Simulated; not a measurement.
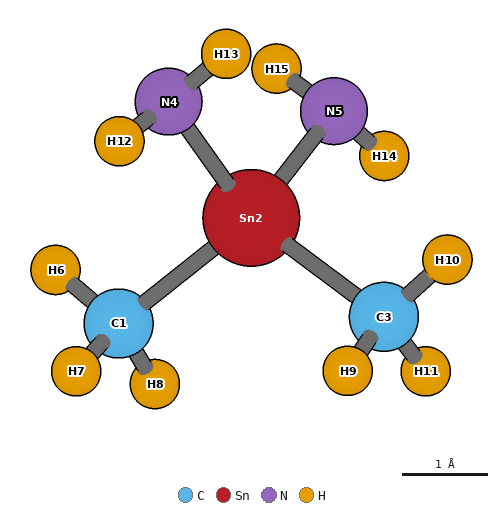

C₂H₁₀N₂Sn, before the relaxation. A ball-and-stick model, seen at a tilt.

The start comes from PBE-D4/def2-SVP.

Level of theory: RKS PBE0-D4/def2-TZVP.

The input:
```yaml
crystal:
  periodic: [false, false, false]
  atoms:
    - {symbol: C, position_ang: [-2.021312, 0.166124, 0.435739]}
    - {symbol: Sn, position_ang: [0.086226, 0.138204, -0.103803]}
    - {symbol: C, position_ang: [1.107345, -1.625117, 0.659028]}
    - {symbol: N, position_ang: [0.829605, 1.977477, 0.504169]}
    - {symbol: N, position_ang: [0.527495, 0.191845, -2.130512]}
    - {symbol: H, position_ang: [-2.508796, 1.051025, -0.016386]}
    - {symbol: H, position_ang: [-2.130460, 0.218010, 1.537147]}
    - {symbol: H, position_ang: [-2.519782, -0.752399, 0.070035]}
    - {symbol: H, position_ang: [1.002178, -1.678309, 1.759948]}
    - {symbol: H, position_ang: [2.181570, -1.574982, 0.396987]}
    - {symbol: H, position_ang: [0.669766, -2.540408, 0.213576]}
    - {symbol: H, position_ang: [0.654387, 2.137556, 1.505955]}
    - {symbol: H, position_ang: [1.851858, 2.006877, 0.386172]}
    - {symbol: H, position_ang: [0.270181, -0.692477, -2.590576]}
    - {symbol: H, position_ang: [-0.022061, 0.925974, -2.598279]}
basis:
  gaussian: {orbitals: def2-TZVP}
hamiltonian: {xc: pbe0, dispersion: d4}
relax: {f_tol: 0.005, max_steps: 150}
```

Launched with:
```bash
dft run in.yaml --threads 4 --pin off --events-out ev --progress --plain --max-ram 11315MiB
```

Predict the outcome.

Answer. After 8 geometry steps the energy has fallen by 9.97 kJ/mol. Largest force component: 0.7 eV/Å at the start, 0.0025 eV/Å at the end. The largest move after the best rigid fit is that of H15, 0.073 Å. By element the largest moves are H 0.073 Å, N 0.071 Å, Sn 0.030 Å, C 0.020 Å. Among the contacts that change: Sn2–N4 2.075 → 2.029 Å, C1–Sn2 2.176 → 2.141 Å, N4–H12 1.030 → 1.011 Å, C1–H6 1.107 → 1.090 Å. Among the angles between lasting bonds that change: Sn2–N5–H14 111.2° → 115.1°, Sn2–N5–H15 110.4° → 113.9°.

Final geometry:

```xyz
15

C    -2.0018    0.1624    0.4379
Sn    0.0732    0.1161   -0.0877
C     1.0936   -1.6145    0.6525
N     0.8174    1.9082    0.5045
N     0.4891    0.1768   -2.0725
H    -2.4633    1.0541    0.0128
H    -2.1189    0.1873    1.5226
H    -2.5113   -0.7212    0.0519
H     1.0226   -1.6614    1.7398
H     2.1445   -1.5657    0.3659
H     0.6555   -2.5223    0.2344
H     0.6336    2.1523    1.4685
H     1.8099    2.0146    0.3396
H     0.2942   -0.6769   -2.5783
H     0.0398    0.9393   -2.5625
```

The end point in the same view:

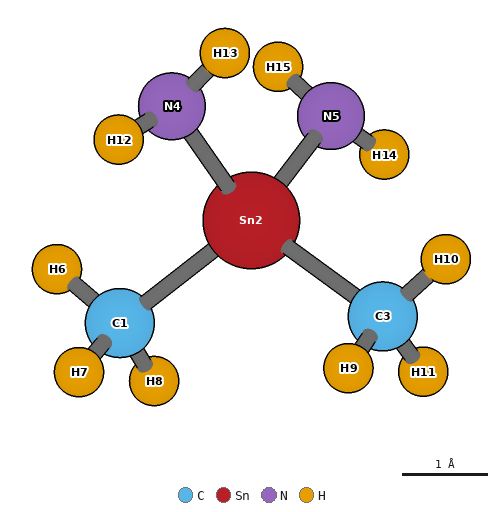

The PBE0-D4/def2-TZVP relaxation behind this (15 atoms in its input) took 38 s of wall time on 4 threads of Arm Neoverse V2. The host was shared, so the time is rough. The program was a development build.
